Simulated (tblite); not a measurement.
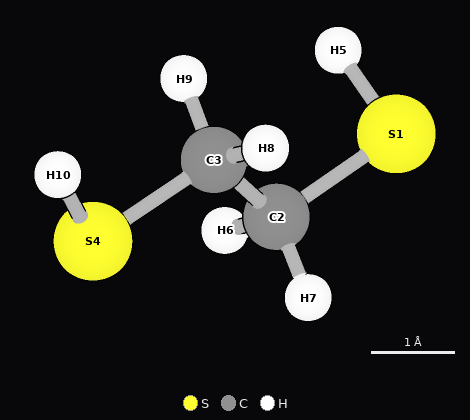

The input geometry (ball-and-stick view, seen at a tilt; atoms are numbered from 1 in the order of the input).

**Run report: C2H6S2, geometry relaxation**

- system: C2H6S2, SMILES SCCS
- method: GFN2-xTB geometry optimisation, gas phase (tblite 0.8.0)

## Input file
```
{"job": {"xc": "GFN2-xTB", "basis": "xTB", "kind": "relax"}, "charge": 0, "multiplicity": 1}
S      2.227800    -0.290500     0.276000
C      0.452500    -0.740300     0.218400
C     -0.385400     0.453700    -0.157400
S     -2.152100    -0.000900    -0.246600
H      2.357500    -0.061000    -1.030200
H      0.336600    -1.563700    -0.493000
H      0.180500    -1.113200     1.216500
H     -0.284600     1.271100     0.574200
H     -0.101800     0.841400    -1.142700
H     -2.622100     1.208200    -0.548000
```

The first line tells a small driver script what to run in tblite; the rest is the geometry in Å.

Hardware: 1 CPU thread, shared host.

Command:
```bash
OMP_NUM_THREADS=1 python <driver script> task.json out
```

## The program's output
```
step      E/eV     max force
  0    -375.97186    0.686
  1    -375.98034    0.172
  2    -375.98226    0.133
  3    -375.98474    0.151
  4    -375.98570    0.101
  5    -375.98633    0.072
  6    -375.98664    0.044
  7    -375.98688    0.063
  8    -375.98705    0.048
  9    -375.98716    0.026
 10    -375.98716    0.026
 11    -375.98721    0.018
 12    -375.98731    0.024
 13    -375.98735    0.030
 14    -375.98745    0.031
 15    -375.98750    0.022
 16    -375.98755    0.023
 17    -375.98760    0.020
 18    -375.98766    0.028
 19    -375.98771    0.022
 20    -375.98774    0.016
 21    -375.98777    0.016
 22    -375.98779    0.012
 23    -375.98780    0.010
 24    -375.98781    0.006
 25    -375.98781    0.008
 26    -375.98782    0.008
 27    -375.98783    0.011
 28    -375.98785    0.010
 29    -375.98786    0.009
 30    -375.98786    0.007
 31    -375.98787    0.006
 32    -375.98787    0.008
 33    -375.98788    0.013
 34    -375.98790    0.016
 35    -375.98792    0.013
 36    -375.98793    0.014
 37    -375.98794    0.012
 38    -375.98795    0.010
 39    -375.98796    0.011
 40    -375.98797    0.007
 41    -375.98797    0.005
 42    -375.98798    0.005
 43    -375.98798    0.008
 44    -375.98799    0.009
 45    -375.98799    0.005
 46    -375.98799    0.004
 47    -375.98799    0.004
```

## Trajectory as extended XYZ (Å, eV, eV/Å), 12 frames, from step=0 to step=47
```
10
Properties=species:S:1:pos:R:3:forces:R:3 step=0 energy=-375.97186
S     2.2278   -0.2905    0.2760   -0.1330  -0.0460   0.0760
C     0.4525   -0.7403    0.2184   -0.0300  -0.2880   0.1630
C    -0.3854    0.4537   -0.1574    0.1220   0.6710  -0.0770
S    -2.1521   -0.0009   -0.2466   -0.2730  -0.2410   0.0430
H     2.3575   -0.0610   -1.0302   -0.0140  -0.0070   0.0170
H     0.3366   -1.5637   -0.4930   -0.0250   0.1360   0.0380
H     0.1805   -1.1132    1.2165    0.1840   0.1670  -0.2250
H    -0.2846    1.2711    0.5742    0.0390  -0.3160  -0.1170
H    -0.1018    0.8414   -1.1427    0.0240  -0.0910   0.0720
H    -2.6221    1.2082   -0.5480    0.1070   0.0140   0.0100
10
Properties=species:S:1:pos:R:3:forces:R:3 step=4 energy=-375.98570
S     2.2180   -0.2952    0.2818    0.0250   0.0040  -0.0030
C     0.4478   -0.7380    0.2157    0.0060   0.0010  -0.0260
C    -0.3843    0.4669   -0.1631   -0.0830  -0.0560  -0.0150
S    -2.1646   -0.0130   -0.2431    0.0960   0.0290   0.0100
H     2.3553   -0.0626   -1.0246   -0.0010  -0.0070   0.0460
H     0.3308   -1.5551   -0.4946   -0.0550   0.0040  -0.0450
H     0.1935   -1.1013    1.2105    0.0030   0.0460   0.0270
H    -0.2790    1.2590    0.5776    0.0000  -0.0040   0.0070
H    -0.0967    0.8392   -1.1471   -0.0170   0.0160  -0.0130
H    -2.6119    1.2048   -0.5460    0.0250  -0.0320   0.0110
10
Properties=species:S:1:pos:R:3:forces:R:3 step=8 energy=-375.98705
S     2.2179   -0.2964    0.2844   -0.0060  -0.0140   0.0060
C     0.4472   -0.7376    0.2122    0.0070  -0.0020   0.0000
C    -0.3871    0.4657   -0.1656    0.0470   0.0090   0.0040
S    -2.1586   -0.0152   -0.2407   -0.0230  -0.0250   0.0050
H     2.3557   -0.0633   -1.0192    0.0190   0.0060  -0.0060
H     0.3218   -1.5528   -0.5003   -0.0130  -0.0010   0.0080
H     0.1961   -1.0923    1.2115   -0.0170   0.0030  -0.0110
H    -0.2784    1.2551    0.5778   -0.0020   0.0160  -0.0010
H    -0.0994    0.8409   -1.1489   -0.0160   0.0140  -0.0090
H    -2.6064    1.2006   -0.5442    0.0040  -0.0060   0.0040
10
Properties=species:S:1:pos:R:3:forces:R:3 step=12 energy=-375.98731
S     2.2180   -0.2984    0.2848    0.0130  -0.0120  -0.0010
C     0.4478   -0.7374    0.2118   -0.0080   0.0030  -0.0010
C    -0.3850    0.4665   -0.1657   -0.0150   0.0140  -0.0040
S    -2.1590   -0.0174   -0.2398    0.0230   0.0000   0.0060
H     2.3580   -0.0627   -1.0187    0.0130   0.0030   0.0050
H     0.3197   -1.5528   -0.4998   -0.0060  -0.0030   0.0000
H     0.1943   -1.0914    1.2106   -0.0090   0.0020  -0.0030
H    -0.2783    1.2567    0.5778    0.0000  -0.0010  -0.0120
H    -0.1011    0.8427   -1.1501   -0.0100   0.0040   0.0070
H    -2.6055    1.1990   -0.5435   -0.0020  -0.0110   0.0040
10
Properties=species:S:1:pos:R:3:forces:R:3 step=17 energy=-375.98760
S     2.2204   -0.3060    0.2849   -0.0090  -0.0060   0.0080
C     0.4469   -0.7355    0.2104    0.0110  -0.0040  -0.0030
C    -0.3852    0.4695   -0.1668    0.0190  -0.0050  -0.0010
S    -2.1553   -0.0204   -0.2366   -0.0170  -0.0060   0.0060
H     2.3652   -0.0611   -1.0167   -0.0020  -0.0030   0.0090
H     0.3165   -1.5525   -0.4989   -0.0070   0.0090  -0.0150
H     0.1894   -1.0898    1.2084    0.0080   0.0140   0.0030
H    -0.2777    1.2605    0.5751    0.0020   0.0030   0.0050
H    -0.1049    0.8464   -1.1513    0.0060   0.0000  -0.0120
H    -2.6064    1.1936   -0.5413   -0.0100  -0.0020   0.0010
10
Properties=species:S:1:pos:R:3:forces:R:3 step=21 energy=-375.98777
S     2.2211   -0.3119    0.2870    0.0060   0.0010   0.0030
C     0.4474   -0.7351    0.2087   -0.0070   0.0090  -0.0020
C    -0.3833    0.4708   -0.1681   -0.0140   0.0070  -0.0040
S    -2.1543   -0.0225   -0.2330    0.0040   0.0030   0.0020
H     2.3691   -0.0610   -1.0130   -0.0020  -0.0030   0.0050
H     0.3129   -1.5502   -0.5024    0.0020   0.0020   0.0040
H     0.1885   -1.0855    1.2077    0.0040  -0.0070  -0.0070
H    -0.2767    1.2625    0.5735    0.0080  -0.0030  -0.0010
H    -0.1062    0.8481   -1.1537    0.0050  -0.0070  -0.0010
H    -2.6097    1.1895   -0.5396   -0.0060  -0.0020   0.0020
10
Properties=species:S:1:pos:R:3:forces:R:3 step=25 energy=-375.98781
S     2.2216   -0.3134    0.2882   -0.0050   0.0040   0.0010
C     0.4469   -0.7339    0.2079    0.0040  -0.0040   0.0020
C    -0.3839    0.4720   -0.1689    0.0080  -0.0020   0.0020
S    -2.1540   -0.0227   -0.2315   -0.0020   0.0010   0.0010
H     2.3701   -0.0614   -1.0113    0.0020  -0.0010   0.0000
H     0.3124   -1.5490   -0.5030    0.0030   0.0000  -0.0030
H     0.1887   -1.0856    1.2064   -0.0050  -0.0050   0.0010
H    -0.2753    1.2630    0.5729    0.0010   0.0060  -0.0030
H    -0.1058    0.8475   -1.1548   -0.0020   0.0000  -0.0020
H    -2.6118    1.1881   -0.5387   -0.0050   0.0010   0.0010
10
Properties=species:S:1:pos:R:3:forces:R:3 step=29 energy=-375.98786
S     2.2210   -0.3132    0.2900    0.0070   0.0050   0.0020
C     0.4471   -0.7338    0.2077   -0.0030  -0.0020  -0.0010
C    -0.3829    0.4726   -0.1693   -0.0060   0.0020  -0.0020
S    -2.1535   -0.0220   -0.2293   -0.0040  -0.0010   0.0030
H     2.3717   -0.0624   -1.0095    0.0010  -0.0010   0.0010
H     0.3132   -1.5477   -0.5045    0.0020  -0.0040  -0.0060
H     0.1873   -1.0876    1.2051   -0.0040   0.0020   0.0020
H    -0.2730    1.2652    0.5706    0.0010   0.0010  -0.0010
H    -0.1063    0.8464   -1.1563    0.0000  -0.0010  -0.0020
H    -2.6158    1.1872   -0.5372    0.0070   0.0000   0.0030
10
Properties=species:S:1:pos:R:3:forces:R:3 step=34 energy=-375.98790
S     2.2211   -0.3111    0.2927   -0.0160  -0.0020   0.0000
C     0.4465   -0.7340    0.2067    0.0080   0.0030  -0.0010
C    -0.3837    0.4726   -0.1704    0.0110  -0.0050  -0.0010
S    -2.1543   -0.0217   -0.2255    0.0000   0.0000   0.0020
H     2.3739   -0.0639   -1.0072    0.0020   0.0000   0.0020
H     0.3156   -1.5472   -0.5074    0.0010   0.0060   0.0070
H     0.1845   -1.0886    1.2035    0.0030   0.0000  -0.0070
H    -0.2710    1.2666    0.5678   -0.0040  -0.0050   0.0010
H    -0.1076    0.8448   -1.1582   -0.0070  -0.0010  -0.0050
H    -2.6160    1.1871   -0.5346    0.0020   0.0040   0.0010
10
Properties=species:S:1:pos:R:3:forces:R:3 step=38 energy=-375.98795
S     2.2190   -0.3085    0.2972    0.0100   0.0020   0.0020
C     0.4467   -0.7335    0.2049   -0.0030  -0.0020   0.0000
C    -0.3838    0.4721   -0.1727   -0.0040   0.0030  -0.0020
S    -2.1552   -0.0211   -0.2193    0.0010   0.0030  -0.0030
H     2.3778   -0.0661   -1.0029    0.0020   0.0010   0.0020
H     0.3193   -1.5455   -0.5107   -0.0030  -0.0060  -0.0010
H     0.1809   -1.0899    1.1997    0.0040  -0.0030   0.0040
H    -0.2686    1.2675    0.5635   -0.0020  -0.0010   0.0020
H    -0.1112    0.8420   -1.1622   -0.0060   0.0000  -0.0050
H    -2.6160    1.1876   -0.5302   -0.0010   0.0030   0.0010
10
Properties=species:S:1:pos:R:3:forces:R:3 step=42 energy=-375.98798
S     2.2192   -0.3073    0.2993   -0.0040  -0.0030  -0.0010
C     0.4467   -0.7336    0.2040    0.0020   0.0000  -0.0010
C    -0.3842    0.4720   -0.1740    0.0000  -0.0040   0.0010
S    -2.1556   -0.0203   -0.2174   -0.0050   0.0000  -0.0020
H     2.3799   -0.0666   -1.0007    0.0040   0.0020   0.0010
H     0.3204   -1.5457   -0.5118    0.0010   0.0000   0.0020
H     0.1804   -1.0908    1.1986    0.0030   0.0020  -0.0010
H    -0.2681    1.2675    0.5620    0.0020   0.0010  -0.0040
H    -0.1141    0.8408   -1.1648    0.0000  -0.0010   0.0040
H    -2.6159    1.1887   -0.5281   -0.0020   0.0020   0.0010
10
Properties=species:S:1:pos:R:3:forces:R:3 step=47 energy=-375.98799
S     2.2189   -0.3072    0.3006    0.0010   0.0000   0.0000
C     0.4468   -0.7338    0.2034   -0.0030  -0.0010   0.0000
C    -0.3848    0.4712   -0.1747   -0.0010   0.0010  -0.0010
S    -2.1570   -0.0196   -0.2167    0.0020   0.0010   0.0000
H     2.3825   -0.0661   -0.9991    0.0010   0.0020  -0.0010
H     0.3214   -1.5461   -0.5123    0.0000  -0.0010  -0.0010
H     0.1808   -1.0911    1.1979   -0.0020   0.0000   0.0010
H    -0.2674    1.2677    0.5601   -0.0010  -0.0010   0.0010
H    -0.1159    0.8396   -1.1658    0.0030  -0.0020  -0.0010
H    -2.6165    1.1901   -0.5261    0.0000   0.0000   0.0020
```

## Results in brief

- outcome: converged
- total energy: −375.9880 eV
- peak memory: 0.18 GiB

Cost: the GFN2-xTB geometry optimisation behind this (10 atoms in its input) took 0.14 s (wall time) on one thread of Arm Neoverse V2. The machine was shared, so the time is rough.
